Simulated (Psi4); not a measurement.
# C3H2Cl (SMILES C#C[CH]Cl) at U-revPBE/aug-cc-pVDZ

What is the energy change on altering one bond length of C3H2Cl at U-revPBE/aug-cc-pVDZ? 

The results are computed with Psi4 1.11.

3 further runs of the same task are left out: 1 that didn't finish, 2 set aside as unsound or not needed.

**1. The molecule**

The species is C3H2Cl (6 atoms), meant as a doublet with charge 0. As SMILES, `C#C[CH]Cl`. The coordinates come from a GFN2-xTB relaxation.

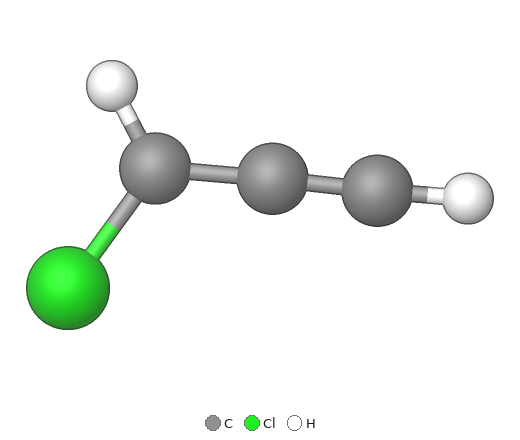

Viewed from a chosen angle; carbon grey, chlorine green, hydrogen white.

**2. Energy and gradient at U-revPBE/aug-cc-pVDZ**

c3h2cl.dat reads:

```
memory 1600 mb

molecule m {
  0 2
  C      0.064450     1.332960    -0.809670
  C      0.074570     0.327700    -0.124800
  C      0.061960    -0.809900     0.618470
  Cl    -0.961050    -2.116460     0.213530
  H      0.074990     2.210830    -1.382260
  H      0.685080    -0.945130     1.484720
  symmetry c1
  no_reorient
  no_com
}

set globals {
  basis aug-cc-pVDZ
  reference uks
  puream true
  e_convergence 1e-09
  d_convergence 1e-08
  scf_type pk
  dft_radial_points 99
  dft_spherical_points 590
  maxiter 200
}

e, wfn = gradient("revpbe", return_wfn=True)
```

Started as:

```bash
psi4 -i c3h2cl.dat -o c3h2cl.out -n 1
```

c3h2cl.out:

```text
[...]
  Running in c1 symmetry.
[...]
  Nuclear repulsion =  119.776567227994761
[...]
  Multiplicity = 2
[...]
  Nalpha       = 19
  Nbeta        = 18
[...]
    Number of basis functions: 114
[...]
   @UKS iter   1:  -574.83008090360011    2.33505e-01   8.74683e-03 ADIIS/DIIS
[...]
   @UKS iter  18:  -575.50888725478012   -2.27374e-13   1.89140e-09 DIIS
[...]
   @S^2 Observed:                7.604149664E-01
[...]
    Orbital Energies [Eh]
    ---------------------
    Alpha Occupied:
       1A   -100.720001     2A     -9.988591     3A     -9.932900
       4A     -9.930996     5A     -9.206440     6A     -7.025116
       7A     -7.015532     8A     -7.013076     9A     -0.824786
      10A     -0.718860    11A     -0.635053    12A     -0.504434
      13A     -0.458947    14A     -0.429310    15A     -0.357840
      16A     -0.288288    17A     -0.288089    18A     -0.267502
      19A     -0.181598
    Alpha Virtual:
      20A     -0.049646    21A     -0.018486    22A     -0.002041
      23A      0.010801    24A      0.018382    25A      0.036334
[...]
  @UKS Final Energy:  -575.50888725478012
   => Energetics <=
    Nuclear Repulsion Energy =            119.7765672279947609
    One-Electron Energy =               -1027.0237149960414627
    Two-Electron Energy =                 376.8206815965828014
    DFT Exchange-Correlation Energy =     -45.0824210833161771
    Empirical Dispersion Energy =           0.0000000000000000
    VV10 Nonlocal Energy =                  0.0000000000000000
    Total Energy =                       -575.5088872547801202
[...]
 Multipole Moments:
 ------------------------------------------------------------------------------------
     Multipole            Electronic (a.u.)      Nuclear  (a.u.)        Total (a.u.)
 ------------------------------------------------------------------------------------
 L = 1.  Multiply by 2.5417464519 to convert [e a0] to [Debye]
 Dipole X            :         27.3814233          -27.1589549            0.2224684
 Dipole Y            :         56.2782983          -55.9539591            0.3243392
 Dipole Z            :         -3.4097332            3.4704253            0.0606922
 Magnitude           :                                                    0.3979594
[...]
  -Total Gradient:
     Atom            X                  Y                   Z
    ------   -----------------  -----------------  -----------------
       1       -0.000207678629    -0.023295522438     0.015311439902
       2        0.000298502392     0.023128758976    -0.015073873794
       3       -0.002390650699     0.001062737621    -0.003685511102
       4        0.009855121056     0.014415580033     0.002665957170
       5       -0.000098039737    -0.019309399012     0.012759811233
       6       -0.007457610424     0.004002477271    -0.011981346930
[...]
```

It took 1.7 min on 1 thread of AMD EPYC 7R43 (Zen 3), shared host; peak memory 0.73 GiB.

**3. The distorted shape**

job.inp reads:

```
memory 1.6 GB

molecule {
  0 2
  C     -0.122484     1.373529    -1.069542
  C     -0.112364     0.368269    -0.384672
  C     -0.124974    -0.769331     0.358598
  Cl    -1.147984    -2.075891    -0.046342
  H     -0.111944     2.251399    -1.642132
  H      0.685080    -0.945130     1.484720
  units angstrom
  symmetry c1
  no_reorient
  no_com
}

set {
  basis                aug-cc-pVDZ
  reference            uks
  puream               true
  e_convergence        1e-09
  d_convergence        1e-08
  scf_type             pk
  dft_radial_points    99
  dft_spherical_points 590
  maxiter              200
}

E, wfn = gradient("revpbe", return_wfn=True)
oeprop(wfn, "MAYER_INDICES", "WIBERG_LOWDIN_INDICES", "DIPOLE")
```

Started as:

```bash
psi4 -n 1 job.inp job.out
```

job.out:

```text
[...]
  Running in c1 symmetry.
[...]
  Nuclear repulsion =  118.485381263507620
[...]
  Multiplicity = 2
[...]
  Nalpha       = 19
  Nbeta        = 18
[...]
    Number of basis functions: 114
[...]
   @UKS iter   1:  -574.80752210204435    1.93794e-01   8.64195e-03 ADIIS/DIIS
[...]
   @UKS iter  18:  -575.47634480668432   -1.36424e-12   4.92502e-09 DIIS
[...]
   @S^2 Observed:                7.618328775E-01
[...]
    Orbital Energies [Eh]
    ---------------------
    Alpha Occupied:
       1A   -100.723717     2A    -10.010855     3A     -9.934648
       4A     -9.932805     5A     -9.209898     6A     -7.028736
       7A     -7.018814     8A     -7.016638     9A     -0.824223
      10A     -0.719383    11A     -0.627642    12A     -0.496364
      13A     -0.445086    14A     -0.406679    15A     -0.358481
      16A     -0.289202    17A     -0.284792    18A     -0.267350
      19A     -0.181241
    Alpha Virtual:
      20A     -0.057161    21A     -0.044439    22A     -0.008813
      23A      0.008361    24A      0.018216    25A      0.032627
[...]
  @UKS Final Energy:  -575.47634480668432
   => Energetics <=
    Nuclear Repulsion Energy =            118.4853812635076196
    One-Electron Energy =               -1024.4616137965556391
    Two-Electron Energy =                 375.4897112013690048
    DFT Exchange-Correlation Energy =     -44.9898234750053021
    Empirical Dispersion Energy =           0.0000000000000000
    VV10 Nonlocal Energy =                  0.0000000000000000
    Total Energy =                       -575.4763448066843239
[...]
  -Total Gradient:
     Atom            X                  Y                   Z
    ------   -----------------  -----------------  -----------------
       1       -0.000388998417    -0.024440214243     0.015851504944
       2       -0.002667832308     0.027187180394    -0.021473649397
       3       -0.053065705372     0.015947571761    -0.076735688074
       4        0.006043416546     0.011402053368    -0.000075714269
       5        0.000037209670    -0.019204060123     0.012856858317
       6        0.050042113186    -0.010886709649     0.069573079981
[...]
 Multipole Moments:
 ------------------------------------------------------------------------------------
     Multipole            Electronic (a.u.)      Nuclear  (a.u.)        Total (a.u.)
 ------------------------------------------------------------------------------------
 L = 1.  Multiply by 2.5417464519 to convert [e a0] to [Debye]
 Dipole X            :         40.0664011          -39.8761012            0.1902999
 Dipole Y            :         53.5045222          -53.1940443            0.3104778
 Dipole Z            :         14.2384812          -14.2087033            0.0297779
 Magnitude           :                                                    0.3653728
[...]
```

It took 1.8 min on 1 thread of AMD EPYC 7R43 (Zen 3), shared host; peak memory 0.74 GiB.

**4. Summary of results**

At U-revPBE/aug-cc-pVDZ:

```
                                                         quantity          value
                                        first shape: total energy  -575.50889 Eh
                                       first shape: dipole moment         1.01 D
                  first shape: HOMO energy (highest over α and β)       -4.94 eV
                   first shape: LUMO energy (lowest over α and β)       -3.62 eV
                                                first shape: ⟨S²⟩          0.760
                            first shape: largest force on an atom     1.434 eV/Å
                                    distorted shape: total energy  -575.47634 Eh
                                   distorted shape: dipole moment         0.93 D
              distorted shape: HOMO energy (highest over α and β)       -4.93 eV
               distorted shape: LUMO energy (lowest over α and β)       -3.58 eV
                                            distorted shape: ⟨S²⟩          0.762
                        distorted shape: largest force on an atom     4.867 eV/Å
energy change with the C3–H6 bond stretched from 1.076 to 1.398 Å       0.886 eV
```

What this shows: With the C3–H6 bond stretched from 1.076 to 1.398 Å the energy rises by 0.89 eV (20.4 kcal/mol). The first shape isn't relaxed at this level, so the change isn't measured from a minimum. The largest force (first shape) is 1.43 eV/Å: the shape isn't a stationary point for this species at this level.
